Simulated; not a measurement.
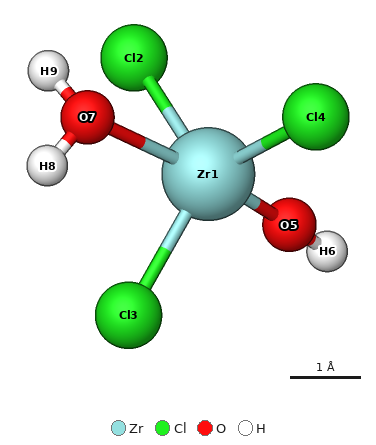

Fig. 1: The starting structure (ball-and-stick view, seen at a tilt; atoms are numbered from 1 in the order of the input). Sticks mark near contacts.

ZrH3Cl3O2: nudged elastic band

The run: nudged elastic band of ZrH3Cl3O2. Method and program: RKS B3LYP/def2-SVP.

It belongs to a series of runs on one base structure; here: band between the two ends. Figures and captions count atoms from 1; the log counts them from 0 in places.

Input:
```yaml
crystal:
  periodic: [false, false, false]
  atoms:
    - { symbol: Zr, position_ang: [-0.037178, 0.070684, 0.262071] }
    - { symbol: Cl, position_ang: [-0.387667, -0.153871, 2.637562] }
    - { symbol: Cl, position_ang: [2.113368, -0.366653, -0.733896] }
    - { symbol: Cl, position_ang: [-1.325732, 1.745328, -0.814652] }
    - { symbol: O, position_ang: [-0.92896, -1.505138, -0.295377] }
    - { symbol: H, position_ang: [-1.342104, -2.336407, -0.542293] }
    - { symbol: O, position_ang: [1.300282, 1.828457, 1.154] }
    - { symbol: H, position_ang: [2.223139, 1.816016, 0.854627] }
    - { symbol: H, position_ang: [1.301651, 1.859785, 2.12396] }
basis:
  gaussian: { orbitals: def2-SVP }
hamiltonian:
  xc: b3lyp
neb:
  order_check: false
  images: 5
  f_tol: 0.05
  max_iterations: 60
  final_atoms:
    - { symbol: Zr, position_ang: [0.39859066, 0.33513829, -0.49113445] }
    - { symbol: Cl, position_ang: [-0.77389216, 0.65200852, 3.28512091] }
    - { symbol: Cl, position_ang: [1.89402267, -0.03324587, -2.29136572] }
    - { symbol: Cl, position_ang: [-1.2464501, 1.91408174, -1.13850194] }
    - { symbol: O, position_ang: [-0.40753428, -1.31302541, 0.0007768] }
    - { symbol: H, position_ang: [-0.84148113, -2.05016825, 0.43851998] }
    - { symbol: O, position_ang: [1.4171038, 1.0554464, 1.0053996] }
    - { symbol: H, position_ang: [2.22496918, 1.48044741, 1.31532596] }
    - { symbol: H, position_ang: [0.25147037, 0.91751817, 2.52186086] }
  initial_path:
    images:
      - { positions_ang: [[-0.037178, 0.070684, 0.262071], [-0.387667, -0.153871, 2.637562], [2.113368, -0.366653, -0.733896], [-1.325732, 1.745328, -0.814652], [-0.92896, -1.505138, -0.295377], [-1.342104, -2.336407, -0.542293], [1.300282, 1.828457, 1.154], [2.223139, 1.816016, 0.854627], [1.301651, 1.859785, 2.12396]] }
      - { positions_ang: [[-0.02376342, 0.04448696, 0.17577722], [-0.26340539, -0.09023836, 2.71596858], [2.20380101, -0.25177983, -0.76293489], [-1.27632364, 1.84205032, -0.83493818], [-0.94213059, -1.57248759, -0.41881012], [-1.37078009, -2.27778724, -0.3245095], [1.28093148, 1.84478686, 1.0122747], [2.15393501, 1.73477481, 1.0039244], [1.15453464, 1.68439507, 2.07924979]] }
      - { positions_ang: [[-0.01034883, 0.01828993, 0.08948343], [-0.13914378, -0.02660573, 2.79437516], [2.29423401, -0.13690666, -0.79197378], [-1.22691528, 1.93877265, -0.85522436], [-0.95530119, -1.63983719, -0.54224324], [-1.39945618, -2.21916747, -0.10672599], [1.26158097, 1.86111672, 0.87054941], [2.08473101, 1.65353362, 1.15322179], [1.00741828, 1.50900513, 2.03453957]] }
      - { positions_ang: [[0.00306575, -0.00790711, 0.00318965], [-0.01488217, 0.03702691, 2.87278175], [2.38466702, -0.02203349, -0.82101267], [-1.17750693, 2.03549497, -0.87551053], [-0.96847178, -1.70718678, -0.66567636], [-1.42813227, -2.16054771, 0.11105751], [1.24223045, 1.87744658, 0.72882411], [2.01552702, 1.57229243, 1.30251919], [0.86030192, 1.3336152, 1.98982936]] }
      - { positions_ang: [[0.13490739, 0.10644135, -0.16158505], [-0.2678855, 0.24202078, 3.01022813], [2.2211189, -0.02577095, -1.31113035], [-1.20048799, 1.9950239, -0.96317434], [-0.78149261, -1.57579966, -0.44352531], [-1.23258189, -2.12375456, 0.22021167], [1.30052156, 1.60344652, 0.82101594], [2.08534107, 1.54167742, 1.30678811], [0.65735807, 1.19491619, 2.16717319]] }
      - { positions_ang: [[0.26674902, 0.22078982, -0.32635975], [-0.52088883, 0.44701465, 3.14767452], [2.05757079, -0.02950841, -1.80124803], [-1.22346905, 1.95455282, -1.05083814], [-0.59451345, -1.44441254, -0.22137425], [-1.03703151, -2.0869614, 0.32936582], [1.35881268, 1.32944646, 0.91320777], [2.15515512, 1.51106241, 1.31105704], [0.45441422, 1.05621718, 2.34451703]] }
      - { positions_ang: [[0.39859066, 0.33513829, -0.49113445], [-0.77389216, 0.65200852, 3.28512091], [1.89402267, -0.03324587, -2.29136572], [-1.2464501, 1.91408174, -1.13850194], [-0.40753428, -1.31302541, 0.0007768], [-0.84148113, -2.05016825, 0.43851998], [1.4171038, 1.0554464, 1.0053996], [2.22496918, 1.48044741, 1.31532596], [0.25147037, 0.91751817, 2.52186086]] }
```

Launch command:
```bash
dft run input.yaml --threads 4 --pin off --max-ram 5120MiB --backend cpu --events-out ev --progress --plain --runs-dir out
```

Log:
```
Engine: dft, aarch64-unknown-linux-gnu
Functional definition: B3LYP
  parameter a0 = 0.2
  parameter ax = 0.72
  parameter ac = 0.81
  exchange = (1 - a0 - ax)*slater_x + ax*b88_x + a0*exact_x
  correlation = (1 - ac)*vwn_rpa_c + ac*lyp_c
1311 factors; integrals over basis functions are off by at most 4.5e-4 eV
mean field evaluation 1: about -42977.8743 eV, gradient 7.2e1 eV
mean field evaluation 2: about -42905.4957 eV, gradient 2.0e2 eV
mean field evaluation 4: about -42986.8510 eV, gradient 1.4e1 eV
mean field evaluation 8: about -42987.2708 eV, gradient 5.0e-1 eV
mean field evaluation 16: about -42987.2715 eV, gradient 4.4e-5 eV
mean field -42987.27146111 eV, -1579.7530883766 hartree, gradient 4.4e-5 eV, S^2 0.000000; 0 other end points of the search recorded, 0 dependent functions left out
the calculation of the forces begins
reference -42987.27182327 eV, -1579.7531016859 hartree; 41, 41 occupied and 87, 87 virtual orbitals, 1311 factors
1313 factors; integrals over basis functions are off by at most 1.0e-3 eV
mean field evaluation 32: about -42986.4547 eV, gradient 7.7e-5 eV
mean field -42986.45465382 eV, -1579.7230712625 hartree, gradient 1.8e-5 eV, S^2 0.000000; 0 other end points of the search recorded, 0 dependent functions left out
[... from here on the field's lines of each further geometry are left out, up to the last ...]
NEB iter   1: max|band force component| = 1.014e1 eV/Å  barrier→ = 4.1646 eV  barrier← = 3.3478 eV  Δτ_max = 0.2000 Å  (202 SCF iters)
NEB iter   2: max|band force component| = 4.428e0 eV/Å  barrier→ = 2.6153 eV  barrier← = 1.7985 eV  Δτ_max = 0.2000 Å  (173 SCF iters)
NEB iter   3: max|band force component| = 3.688e0 eV/Å  barrier→ = 1.6653 eV  barrier← = 0.8485 eV  Δτ_max = 0.2000 Å  (157 SCF iters)
NEB iter   4: max|band force component| = 5.288e0 eV/Å  barrier→ = 1.1442 eV  barrier← = 0.3274 eV  Δτ_max = 0.0996 Å  (168 SCF iters)
NEB iter   5: max|band force component| = 1.454e0 eV/Å  barrier→ = 0.9480 eV  barrier← = 0.1311 eV  Δτ_max = 0.1940 Å  (156 SCF iters)
NEB iter   6: max|band force component| = 2.815e0 eV/Å  barrier→ = 0.9597 eV  barrier← = 0.1429 eV  Δτ_max = 0.0988 Å  (163 SCF iters)
NEB iter   7: max|band force component| = 1.586e0 eV/Å  barrier→ = 0.9401 eV  barrier← = 0.1233 eV  Δτ_max = 0.1942 Å  (154 SCF iters)
NEB iter   8: max|band force component| = 1.049e0 eV/Å  barrier→ = 0.9125 eV  barrier← = 0.0957 eV  Δτ_max = 0.1927 Å  (155 SCF iters)
NEB iter   9: max|band force component| = 8.080e-1 eV/Å  barrier→ = 0.8993 eV  barrier← = 0.0825 eV  Δτ_max = 0.1997 Å  (154 SCF iters)
NEB iter  10: max|band force component| = 6.250e-1 eV/Å  barrier→ = 0.8909 eV  barrier← = 0.0741 eV  Δτ_max = 0.1978 Å  (154 SCF iters)
NEB iter  11: max|band force component| = 4.574e-1 eV/Å  barrier→ = 0.8718 eV  barrier← = 0.0550 eV  CI = image 5  Δτ_max = 0.2000 Å  (152 SCF iters)
NEB iter  12: max|band force component| = 7.776e-1 eV/Å  barrier→ = 0.9558 eV  barrier← = 0.1390 eV  CI = image 5  Δτ_max = 0.1001 Å  (166 SCF iters)
NEB iter  13: max|band force component| = 4.440e-1 eV/Å  barrier→ = 0.9499 eV  barrier← = 0.1331 eV  CI = image 5  Δτ_max = 0.1014 Å  (156 SCF iters)
NEB iter  14: max|band force component| = 3.612e-1 eV/Å  barrier→ = 0.9551 eV  barrier← = 0.1383 eV  CI = image 5  Δτ_max = 0.0995 Å  (154 SCF iters)
NEB iter  15: max|band force component| = 3.392e-1 eV/Å  barrier→ = 0.9514 eV  barrier← = 0.1346 eV  CI = image 5  Δτ_max = 0.0563 Å  (148 SCF iters)
NEB iter  16: max|band force component| = 3.174e-1 eV/Å  barrier→ = 0.9470 eV  barrier← = 0.1302 eV  CI = image 5  Δτ_max = 0.0982 Å  (156 SCF iters)
NEB iter  17: max|band force component| = 2.671e-1 eV/Å  barrier→ = 0.9427 eV  barrier← = 0.1259 eV  CI = image 5  Δτ_max = 0.0615 Å  (153 SCF iters)
NEB iter  18: max|band force component| = 6.793e-2 eV/Å  barrier→ = 0.9395 eV  barrier← = 0.1227 eV  CI = image 5  Δτ_max = 0.0958 Å  (157 SCF iters)
NEB iter  19: max|band force component| = 2.062e-1 eV/Å  barrier→ = 0.9359 eV  barrier← = 0.1191 eV  CI = image 5  Δτ_max = 0.0501 Å  (157 SCF iters)
NEB iter  20: max|band force component| = 2.432e-1 eV/Å  barrier→ = 0.9330 eV  barrier← = 0.1162 eV  CI = image 5  Δτ_max = 0.0251 Å  (163 SCF iters)
NEB iter  21: max|band force component| = 3.970e-2 eV/Å  barrier→ = 0.9318 eV  barrier← = 0.1150 eV  CI = image 5  Δτ_max = 0.0348 Å  (166 SCF iters)
NEB iter  22: max|band force component| = 6.160e-2 eV/Å  barrier→ = 0.9302 eV  barrier← = 0.1134 eV  CI = image 5  Δτ_max = 0.0502 Å  (33 SCF iters)
NEB iter  23: max|band force component| = 3.938e-2 eV/Å  barrier→ = 0.9295 eV  barrier← = 0.1127 eV  CI = image 5  Δτ_max = 0.0465 Å  (285 SCF iters)
NEB iter  24: max|band force component| = 7.467e-2 eV/Å  barrier→ = 0.9289 eV  barrier← = 0.1121 eV  CI = image 5  Δτ_max = 0.0500 Å  (33 SCF iters)
NEB iter  25: max|band force component| = 9.615e-2 eV/Å  barrier→ = 0.9297 eV  barrier← = 0.1129 eV  CI = image 5  Δτ_max = 0.0252 Å  (164 SCF iters)
NEB iter  26: max|band force component| = 1.709e-1 eV/Å  barrier→ = 0.9288 eV  barrier← = 0.1120 eV  CI = image 5  Δτ_max = 0.0125 Å  (167 SCF iters)
NEB iter  27: max|band force component| = 5.567e-2 eV/Å  barrier→ = 0.9288 eV  barrier← = 0.1120 eV  CI = image 5  Δτ_max = 0.0204 Å  (153 SCF iters)
the calculation of the forces begins
reference -42986.90711586 eV, -1579.7396989357 hartree; 41, 41 occupied and 87, 87 virtual orbitals, 1311 factors
1313 factors; integrals over basis functions are off by at most 1.1e-3 eV
mean field -42986.34269406 eV, -1579.7189568172 hartree, gradient 2.5e-5 eV, S^2 0.000000; 1 other end points of the search recorded, 0 dependent functions left out
the calculation of the forces begins
reference -42986.34305319 eV, -1579.7189700151 hartree; 41, 41 occupied and 87, 87 virtual orbitals, 1313 factors
NEB iter  28: max|band force component| = 2.864e-2 eV/Å  barrier→ = 0.9288 eV  barrier← = 0.1120 eV  CI = image 5  Δτ_max = 0.0000 Å  (294 SCF iters)
```

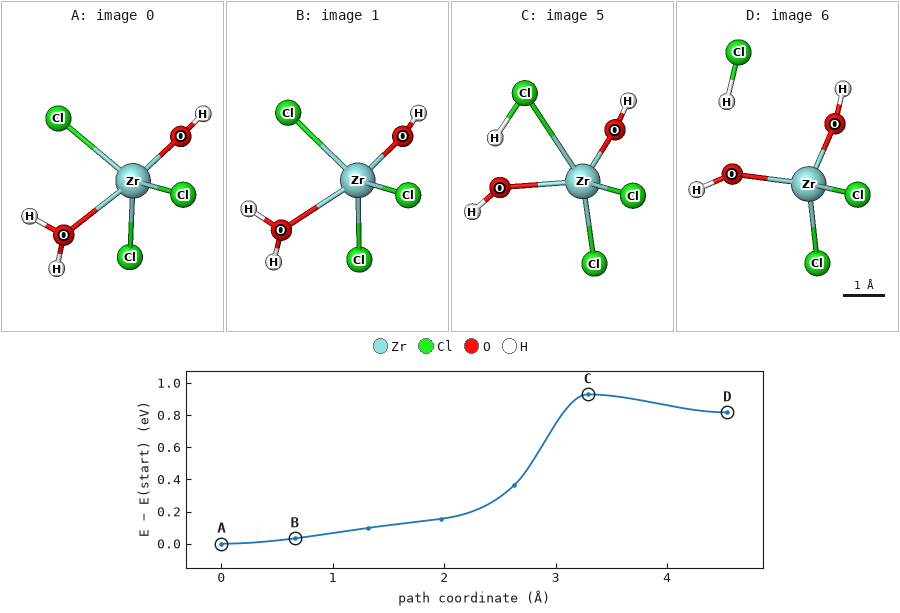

Fig. 2: Images of the last band (counted from 0; ball-and-stick, seen at a tilt) above the energy along the path; the line is a cubic interpolation that uses the forces. The highest image is number 5, 0.929 eV above the start and 0.112 eV above the end (the climbing image); the end lies 0.817 eV above the start. The path is 4.54 Å long. The band converged in 28 iterations.

```
Total energy: -42986.34305319 eV, -1579.7189700151 hartree
Atom 0 at     0.172937     0.353284    -0.118762 Å, force    -0.000419     0.000063     0.000638 eV/Å
Atom 1 at    -0.837870     0.853797     2.551571 Å, force     0.003791     0.000779     0.000553 eV/Å
Atom 2 at     1.777859     0.188517    -1.856669 Å, force     0.000028     0.000017     0.000336 eV/Å
Atom 3 at    -1.444409     1.827188    -1.024737 Å, force    -0.000142    -0.000315    -0.000027 eV/Å
Atom 4 at    -0.456009    -1.428122     0.043202 Å, force     0.000245    -0.000392    -0.005919 eV/Å
Atom 5 at    -0.792891    -2.308120     0.230546 Å, force    -0.000214     0.000883     0.004125 eV/Å
Atom 6 at     1.506746     1.082725     1.258751 Å, force    -0.000917    -0.000451     0.001752 eV/Å
Atom 7 at     2.451756     1.276245     1.303941 Å, force    -0.000587     0.000482     0.001182 eV/Å
Atom 8 at     0.538680     1.112686     2.258159 Å, force    -0.001786    -0.001065    -0.002639 eV/Å
Dipole moment:     0.385054    -0.381900     0.426409 e Å
this run last wrote the band of iteration 28 to [file]; this run last wrote the band within `neb.f_tol` of iteration 23 to [file]
```

The last band as extended XYZ (Å, eV, eV/Å):
```
9
Properties=species:S:1:pos:R:3:forces:R:3 image=0 energy=-42987.27146
Zr   -0.0372    0.0707    0.2621   -0.0047  -0.0062  -0.0018
Cl   -0.3877   -0.1539    2.6376   -0.0034  -0.0024   0.0000
Cl    2.1134   -0.3667   -0.7339    0.0005  -0.0027  -0.0025
Cl   -1.3257    1.7453   -0.8147   -0.0026   0.0022   0.0012
O    -0.9290   -1.5051   -0.2954    0.0047   0.0047   0.0023
H    -1.3421   -2.3364   -0.5423    0.0018   0.0006   0.0004
O     1.3003    1.8285    1.1540   -0.0019   0.0019  -0.0022
H     2.2231    1.8160    0.8546    0.0075  -0.0019  -0.0019
H     1.3017    1.8598    2.1240   -0.0020   0.0039   0.0044
9
Properties=species:S:1:pos:R:3:forces:R:3 image=1 energy=-42987.23869
Zr   -0.0826    0.1634    0.2002   -0.0004  -0.0084   0.0104
Cl   -0.6483    0.0645    2.5573    0.0285  -0.0306   0.0101
Cl    2.0266   -0.1787   -0.9418    0.0143  -0.0347   0.0290
Cl   -1.3983    1.7758   -0.9214    0.0151   0.0044   0.0121
O    -0.8606   -1.5018   -0.2593   -0.0099  -0.0001  -0.0052
H    -1.1290   -2.4208   -0.3404   -0.0206   0.0041  -0.0271
O     1.3756    1.6989    1.2195   -0.0092   0.0252  -0.0079
H     2.3043    1.6401    0.9425   -0.0118   0.0186  -0.0113
H     1.3291    1.7168    2.1894   -0.0060   0.0216  -0.0101
9
Properties=species:S:1:pos:R:3:forces:R:3 image=2 energy=-42987.17337
Zr   -0.1012    0.2338    0.1420    0.0165  -0.0197   0.0045
Cl   -0.9117    0.3417    2.4411    0.0140  -0.0335   0.0142
Cl    1.9705    0.0287   -1.1168    0.0100  -0.0339   0.0354
Cl   -1.4488    1.7348   -1.0842    0.0145   0.0102   0.0146
O    -0.7488   -1.5123   -0.1974   -0.0242  -0.0007  -0.0014
H    -0.9981   -2.4396   -0.1689   -0.0153  -0.0027  -0.0340
O     1.4429    1.5061    1.3056   -0.0119   0.0349  -0.0211
H     2.3808    1.4863    1.0570   -0.0138   0.0196  -0.0128
H     1.3313    1.5785    2.2676    0.0102   0.0258   0.0006
9
Properties=species:S:1:pos:R:3:forces:R:3 image=3 energy=-42987.11683
Zr   -0.0953    0.2993    0.0665   -0.0205  -0.0019   0.0317
Cl   -1.0638    0.6256    2.3023   -0.0178  -0.0205  -0.0031
Cl    1.9099    0.2404   -1.3017    0.0198   0.0006   0.0521
Cl   -1.5090    1.6869   -1.2198   -0.0027  -0.0130  -0.0108
O    -0.6149   -1.5104   -0.1103   -0.0252  -0.0107  -0.0101
H    -0.9346   -2.4085    0.0080   -0.0151  -0.0106  -0.0368
O     1.5004    1.2888    1.3725    0.0288   0.0193   0.0235
H     2.4565    1.3303    1.2189   -0.0072   0.0050  -0.0610
H     1.2677    1.4058    2.3096    0.0398   0.0319   0.0144
9
Properties=species:S:1:pos:R:3:forces:R:3 image=4 energy=-42986.90676
Zr   -0.0082    0.3322   -0.0286   -0.2350  -0.0057   0.1144
Cl   -0.9941    0.7981    2.3008   -0.1212  -0.1171  -0.2365
Cl    1.8196    0.2138   -1.5996   -0.0244   0.0811   0.2410
Cl   -1.4722    1.7749   -1.1835   -0.0863  -0.0307  -0.0992
O    -0.5134   -1.4853   -0.0028   -0.0804  -0.0654  -0.0695
H    -0.8367   -2.3614    0.2196   -0.0486  -0.0578  -0.0285
O     1.5066    1.1528    1.3488    0.0158   0.0553   0.0773
H     2.4595    1.3002    1.4087    0.0300   0.0185   0.0846
H     0.9558    1.2329    2.1828    0.5500   0.1218  -0.0835
9
Properties=species:S:1:pos:R:3:forces:R:3 image=5 energy=-42986.34269
Zr    0.1729    0.3533   -0.1188   -0.0004   0.0001   0.0006
Cl   -0.8379    0.8538    2.5516    0.0038   0.0008   0.0006
Cl    1.7779    0.1885   -1.8567    0.0000   0.0000   0.0003
Cl   -1.4444    1.8272   -1.0247   -0.0001  -0.0003   0.0000
O    -0.4560   -1.4281    0.0432    0.0002  -0.0004  -0.0059
H    -0.7929   -2.3081    0.2305   -0.0002   0.0009   0.0041
O     1.5067    1.0827    1.2588   -0.0009  -0.0005   0.0018
H     2.4518    1.2762    1.3039   -0.0006   0.0005   0.0012
H     0.5387    1.1127    2.2582   -0.0018  -0.0011  -0.0026
9
Properties=species:S:1:pos:R:3:forces:R:3 image=6 energy=-42986.45465
Zr    0.3986    0.3351   -0.4911   -0.0009  -0.0049  -0.0062
Cl   -0.7739    0.6520    3.2851   -0.0096  -0.0004   0.0063
Cl    1.8940   -0.0332   -2.2914   -0.0076   0.0053   0.0075
Cl   -1.2465    1.9141   -1.1385    0.0025  -0.0023  -0.0009
O    -0.4075   -1.3130    0.0008    0.0100   0.0107  -0.0147
H    -0.8415   -2.0502    0.4385   -0.0119  -0.0141   0.0133
O     1.4171    1.0554    1.0054    0.0199   0.0115  -0.0029
H     2.2250    1.4804    1.3153   -0.0146  -0.0068   0.0058
H     0.2515    0.9175    2.5219    0.0121   0.0008  -0.0082
```

Summary:

```json
{"quantity": "outcome", "value": "converged"}
{"quantity": "highest image above the start", "value": "0.929 eV"}
{"quantity": "highest image above the end", "value": "0.112 eV"}
{"quantity": "hardware", "value": "4 threads of Arm Neoverse V1, 24 GiB of memory available, shared host"}
{"quantity": "wall time", "value": "7.1 min (CPU time 27 min)"}
{"quantity": "peak memory", "value": "0.38 GiB"}
```

Notes:

Whether the highest image is a saddle point, and of what order, was not checked.
